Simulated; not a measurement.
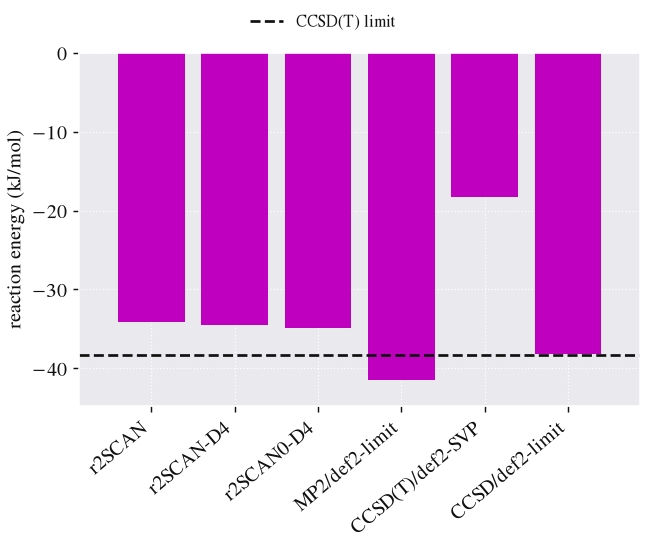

Electronic reaction energy of BSiNH₅F (N[SiH2]BF) + BNH₂ClF (NB(F)Cl) → BSiNH₄ClF (N[SiH](Cl)BF) + BNH₃F (NBF) (SMILES in brackets) at several levels (functionals in def2-TZVPP unless a basis is named), isolated molecules at PBE0-D4 triple-zeta geometries, minima by their frequencies, no zero-point or thermal terms. The line is frozen-core CCSD(T) at the basis limit (MP2 extrapolated from triple and quadruple zeta, plus CCSD(T) less MP2 in a smaller set). No dispersion term is added to r2SCAN. The distance of CCSD(T)/def2-SVP to the limit includes basis error. The limit lies 4.5 kJ/mol from CCSD(T)/def2-TZVPP, so the line itself is uncertain by a part of that.

> What range do the values span, the line included?

From −41.5 kJ/mol (MP2/def2-limit) to −18.2 kJ/mol (CCSD(T)/def2-SVP).

> Give the values.

```
           level  kJ/mol  less CCSD(T) limit
          r2SCAN   −34.1                 4.2
       r2SCAN-D4   −34.6                 3.7
      r2SCAN0-D4   −34.9                 3.3
  MP2/def2-limit   −41.5                −3.2
CCSD(T)/def2-SVP   −18.2                20.0
 CCSD/def2-limit   −38.2                 0.0
   CCSD(T) limit   −38.3                 0.0
```

Caveats: one conformer of each flexible molecule.
